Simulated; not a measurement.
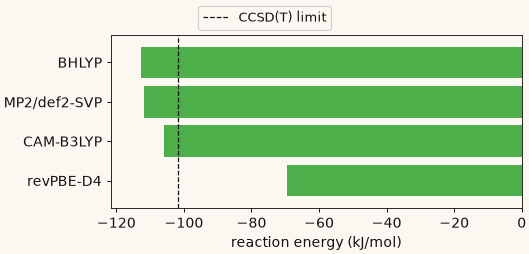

Electronic reaction energy of CH₅FSSi₂ (F[Si]1([SiH3])CS1) + InH₂OBr ([OH][InH][Br]) → InSiH₄OBr ([SiH3][O][InH][Br]) + CH₃FSSi (F[SiH]1CS1) (SMILES in brackets) at several levels (functionals in def2-TZVPP unless a basis is named), isolated molecules at PBE0-D4 triple-zeta geometries, minima by their frequencies, no zero-point or thermal terms. The line is frozen-core CCSD(T) at the basis limit (MP2 extrapolated from triple and quadruple zeta, plus CCSD(T) less MP2 in a smaller set). No dispersion term is added to BHLYP and CAM-B3LYP. The distance of MP2/def2-SVP to the limit includes basis error. Core potentials past Kr.

> What range do the values span, the line included?

From −112.7 kJ/mol (BHLYP) to −69.6 kJ/mol (revPBE-D4).

> Give the values.

```tsv
level	kJ/mol	less CCSD(T) limit
BHLYP	−112.7	−11.0
MP2/def2-SVP	−111.7	−10.0
CAM-B3LYP	−105.8	−4.1
revPBE-D4	−69.6	32.1
CCSD(T) limit	−101.7	0.0
```

Known limits of this run: no scalar relativity up to krypton; outer-core shells are correlated without core-valence functions, which makes the correlated values less sure; spin-orbit coupling is left out, and with In it can shift these values; one conformer of each flexible molecule.
